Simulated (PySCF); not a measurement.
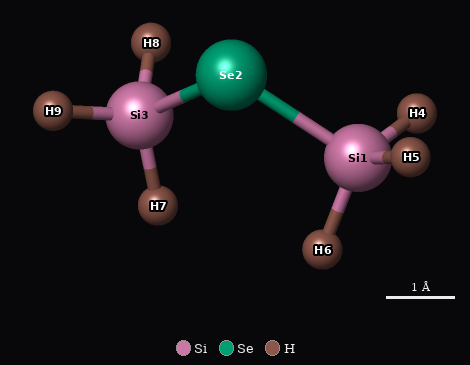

Fig. 1: The input geometry (ball-and-stick view, seen at a tilt; atoms are numbered from 1 in the order of the input). Bond lengths as drawn: H–Si 1.41 to 1.54 Å and Se–Si 2.27 to 2.35 Å.

**Si2H6Se: NMR shielding calculation**

- system: Si2H6Se (silylselanylsilane), SMILES [SiH3][Se][SiH3]
- method: GIAO PBE0/pcSseg-1 NMR shielding, non-relativistic, gas phase (PySCF 2.14.0)

The geometry comes from this level: GFN2-xTB, MD frame at 4074 fs, 300 K. Figures and captions count atoms from 1; the log counts them from 0 in places.

What the program printed:
```
coarse grid: 34992 points
cycle   1  E = -2983.3309392268  dE = -1.117e+00  |g| = 6.550e-01  |ddm| = 2.781e+00
cycle   2  E = -2983.3391988894  dE = -8.260e-03  |g| = 3.158e-01  |ddm| = 5.941e-01
cycle   3  E = -2983.3509134996  dE = -1.171e-02  |g| = 7.259e-02  |ddm| = 3.827e-01
cycle   4  E = -2983.3526307969  dE = -1.717e-03  |g| = 3.437e-02  |ddm| = 1.410e-01
cycle   5  E = -2983.3528400139  dE = -2.092e-04  |g| = 2.325e-03  |ddm| = 3.833e-02
cycle   6  E = -2983.3528410112  dE = -9.973e-07  |g| = 7.168e-04  |ddm| = 4.139e-03
final grid: 69160 points
cycle   7  E = -2983.3528746682  dE = -6.221e-08  |g| = 7.306e-04  |ddm| = 2.193e-03
cycle   8  E = -2983.3528746827  dE = -1.449e-08  |g| = 8.015e-04  |ddm| = 1.815e-03
cycle   9  E = -2983.3528747942  dE = -1.115e-07  |g| = 6.210e-05  |ddm| = 8.501e-04
cycle  10  E = -2983.3528747952  dE = -9.595e-10  |g| = 7.926e-06  |ddm| = 6.877e-05
```

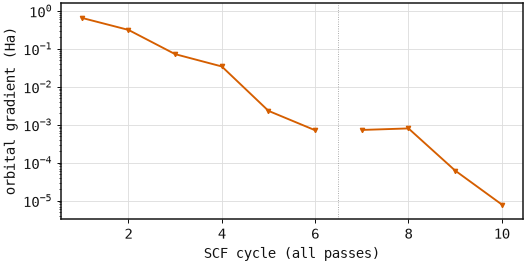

Fig. 2: Convergence of the self-consistent field: orbital gradient against the SCF cycle. The dotted line marks the change from a coarse to the final integration grid. The first 6 cycles use a coarse grid, the final grid takes over at cycle 7, and the field converges after 10 cycles in all.

```
converged SCF energy = -2983.3528747952

GIAO shielding tensors (ppm)
atom      isotropic    diamagn.    paramagn.     s11        s22        s33       span
  0 Si     401.919     878.794    -476.876    357.242    388.509    460.004    102.762
  1 Se    2453.932    3006.494    -552.562   2248.496   2510.292   2603.008    354.512
  2 Si     403.945     880.108    -476.163    364.167    402.326    445.343     81.176
  3 H       27.214      27.432      -0.218     22.531     25.007     34.104     11.573
  4 H       25.953      27.716      -1.763     22.184     23.811     31.864      9.680
  5 H       26.009      28.282      -2.272     21.451     24.001     32.575     11.123
  6 H       27.233      29.463      -2.230     23.541     25.287     32.871      9.330
  7 H       27.174      28.686      -1.512     22.035     25.173     34.312     12.277
  8 H       26.437      29.725      -3.288     21.601     24.674     33.034     11.433
```

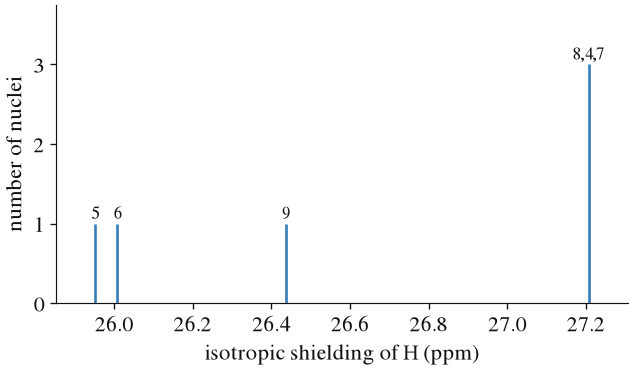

Fig. 3: Isotropic shieldings of the hydrogen nuclei in this fixed geometry, labelled by atom number; shielding grows to the right, so chemical shift grows to the left. The least shielded is H5 (26.0 ppm), the most shielded H7 (27.2 ppm).

This output came from the following input.

The input:
```
{"job": {"kind": "nmr", "xc": "PBE0", "basis": "pcSseg-1", "pop": false}, "charge": 0, "multiplicity": 1}
Si    -0.685092    -1.894683     3.829599
Se     0.519576    -0.088662     3.151545
Si     2.587426    -0.981806     2.497623
H     -0.380729    -2.196562     5.179362
H     -2.170751    -1.477046     3.887752
H     -0.400003    -2.921400     2.759553
H      2.476342    -2.357722     2.049459
H      3.414702    -0.699051     3.610215
H      2.824894    -0.055831     1.365737
```

The first line tells a small driver script what to run in PySCF; the rest is the geometry in Å.

Run as:
```bash
OMP_NUM_THREADS=1 python <driver script> task.json out
```

Results in brief:

```tsv
quantity	value
outcome	converged
total energy	−2983.352875 hartree
HOMO	−6.71 eV
LUMO	−0.57 eV
dipole moment	2.10 D
isotropic shielding, Si	401.9 to 403.9 ppm
isotropic shielding, Se	2453.9 ppm
isotropic shielding, H	26.0 to 27.2 ppm
hardware	1 CPU thread, shared host
wall time	6.8 s
peak memory	0.62 GiB
```

Spin–orbit coupling is left out, which matters for the heavy atoms.

Hardware: one thread of Arm Neoverse V1. The machine was shared with other jobs.
